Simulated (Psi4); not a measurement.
# CH5NOSi (SMILES CO[Si]N): methods side by side

CH5NOSi has 9 atoms, charge 0, and is taken as a singlet. As SMILES, `CO[Si]N`. The shape was relaxed beforehand at PBE0/def2-TZVP. This is one conformer, not always the lowest.

```xyz
9

C    -0.0722    0.4700   -1.6339
O     0.1710    0.2423   -0.2661
Si   -0.6242   -0.9285    0.6018
N     0.1396   -0.6483    2.1002
H    -0.4130    1.4984   -1.7793
H    -0.8345   -0.2089   -2.0364
H     0.8522    0.3269   -2.1996
H    -0.0800   -1.1844    2.9233
H     0.8458    0.0555    2.2596
```

Each level gives the HOMO–LUMO gap (eV). The values are calculated.

```
                                 level                    kind  program  value (eV)  CPU time
   PBE-D4/def2-TZVPP (density fitting)                     GGA     Psi4        3.93      64 s
r2SCAN-D4/def2-TZVPP (density fitting)                meta-GGA     Psi4        4.25   3.7 min
 B3LYP-D4/def2-TZVPP (density fitting)           global hybrid     Psi4        5.50      71 s
  PBE0-D4/def2-TZVPP (density fitting)           global hybrid     Psi4        5.86      60 s
  wB97M-V/def2-TZVPP (density fitting)  range-separated hybrid     Psi4        9.99     4 min
```

The values span 3.93 to 9.99 eV. Orbital gaps aren't excitation energies; they tend to grow with the share of exact exchange. Times are those of the runs behind each value, whatever else they computed, on shared processors: orders of magnitude only.

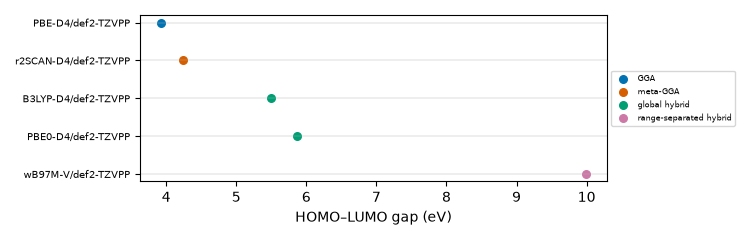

The values of the table, level by level.

Timing: of two of the runs behind this (Psi4; inputs of 9 atoms), the shorter needed 20 s of wall time and the longer 21 s, on 2 threads of Intel Xeon Platinum 8259CL (Skylake/Cascade Lake). Launch command: `psi4 input.inp input.out -n 2`. The hosts were shared with other jobs.
